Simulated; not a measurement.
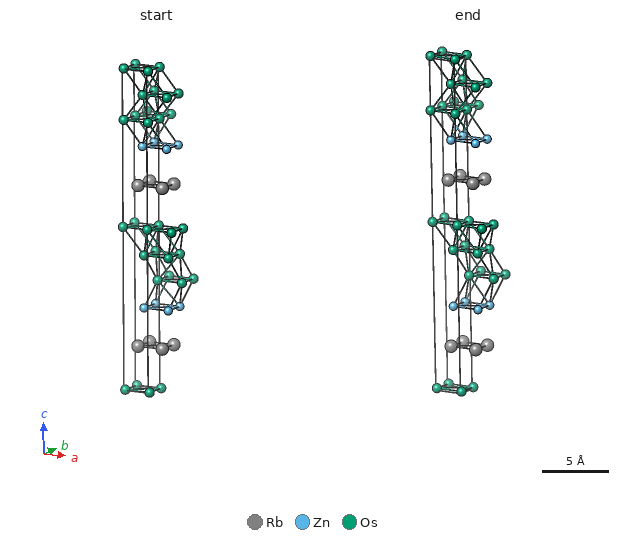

The structure of crystalline RbZnOs3 (a generated structure, set up in P1) (coarse preliminary run) before (left) and after (right) a relaxation, at one scale.

Style: ball-and-stick. Shown: the cell of the calculation, repeated 2 × 2 × 1 with one cell outlined, slightly off an axis.

All numbers below come from DFT PBE, scalar-relativistic, plane waves, PAW.

The input:
```yaml
crystal:
  lattice:
    - [2.8280383178, -0.0446647128, 0.031274039]
    - [-1.4526999349, 2.4732253907, -0.0219936675]
    - [0.281002712, -0.0659514081, 24.6754559879]
  atoms:
    - { symbol: Rb, position: [0.2871899085, 0.6364692049, 0.1308271463] }
    - { symbol: Rb, position: [0.3094308429, 0.6606510101, 0.6307715074] }
    - { symbol: Zn, position: [0.6802128869, 0.3494939132, 0.2573648586] }
    - { symbol: Zn, position: [0.6443597808, 0.3484652439, 0.7596915225] }
    - { symbol: Os, position: [1.0415269571, 1.0403767327, 0.0013378603] }
    - { symbol: Os, position: [0.9837838373, 1.02442986, 0.5075702544] }
    - { symbol: Os, position: [0.9533005224, 0.9665387246, 0.3376382645] }
    - { symbol: Os, position: [1.0489263899, 0.993430537, 0.841682512] }
    - { symbol: Os, position: [0.7157112375, 0.3041002216, 0.4219573841] }
    - { symbol: Os, position: [0.6688909701, 0.3427112186, 0.9202709799] }
basis:
  ecutwfc: 420
kpoints:
  mp_grid: { grid: [12, 12, 1] }
hamiltonian:
  xc: pbe
scf:
  occupations: { method: gaussian, width: 0.2 }
  lower_state_search: "off"
output:
  forces: true
  stress: true
  eigenvalues: true
relax:
  adjacent_minimum: "off"
  f_tol: 0.025
  max_steps: 60
  cell: { stress_tol: 0.25 }
```

Command:
```bash
dft run input.yaml --threads 1 --pin off --max-ram 2560MiB --backend cpu --events-out ev --progress --plain --runs-dir out
```

**Summarise the run.**

The run was cut off at its time limit before the relaxation converged, so the last structure is only a point on the way. The energy falls by 1.265 eV per cell of the calculation in 2 geometry steps. Largest force component: 2.4 eV/Å at the start, 0.13 eV/Å at the end. Pressure: 9.09 GPa at the start and 0.33 GPa at the end. The largest move relative to the cell is that of Os9, 0.22 Å roughly along [−3 1 0]. Largest moves by element: Os 0.22 Å, Rb 0.16 Å, Zn 0.15 Å. Cell: a 2.829 → 2.812 Å (−0.6 %), b 2.868 → 2.819 Å (−1.7 %), c 24.677 → 25.490 Å (+3.3 %), α 90.9° → 90.5°, β 88.7° → 90.6°, γ 121.3° → 119.9°. Volume +2.5 %. Near-neighbour distances that change, for instance: Zn4–Os8 2.469 → 2.744 Å, Zn3–Os7 2.488 → 2.749 Å, Os8–Os10 2.471 → 2.650 Å, Zn4–Os8 (another image) 2.571 → 2.750 Å. The space group stays P1 (No. 1).

Cost: the PBE cell relaxation behind this (10 atoms in its input) was stopped at its time limit after 9.5 min of wall time on one thread of Arm Neoverse V1, with a peak memory of 0.97 GiB. The host was shared, so the time is rough. The program was a development build.
